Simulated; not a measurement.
```sh
dft run in.yaml --threads 2 --pin off --events-out ev --progress --plain --max-ram 4352MiB
```

```yaml
crystal:
  periodic: [false, false, false]
  atoms:
    - {symbol: C, position_ang: [-0.915301, -0.050724, -0.551236]}
    - {symbol: C, position_ang: [-0.182520, 0.521661, 0.404041]}
    - {symbol: Na, position_ang: [1.186911, -1.749149, -0.218047]}
    - {symbol: H, position_ang: [-1.733070, -0.725713, -0.312917]}
    - {symbol: H, position_ang: [-0.779904, 0.201525, -1.599659]}
    - {symbol: H, position_ang: [-0.375220, 0.334888, 1.457192]}
    - {symbol: H, position_ang: [0.577953, 1.262112, 0.170466]}
basis:
  gaussian: {orbitals: def2-TZVPP}
total_charge: 1
hamiltonian: {xc: r2scan, dispersion: d4}
```

What structure does this define?

Formula C₂H₄Na⁺. This geometry has C2v symmetry.

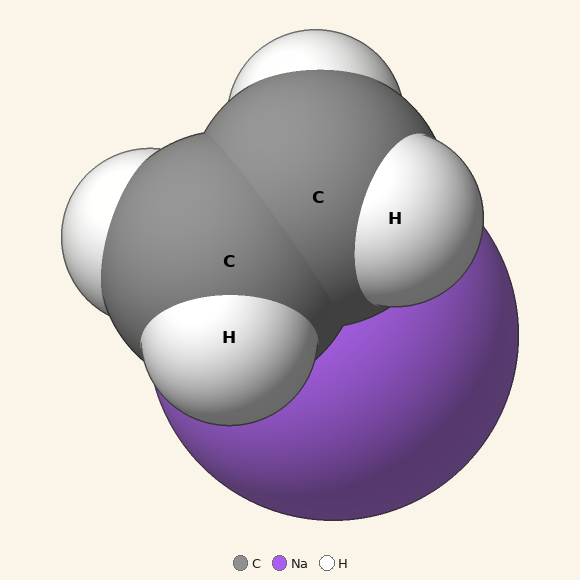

Cost: the r2SCAN-D4/def2-TZVPP run behind this (7 atoms in its input) needed 1.1 s on 2 threads of AMD EPYC 9R45. The host was shared, so the time is rough. The program was a development build.
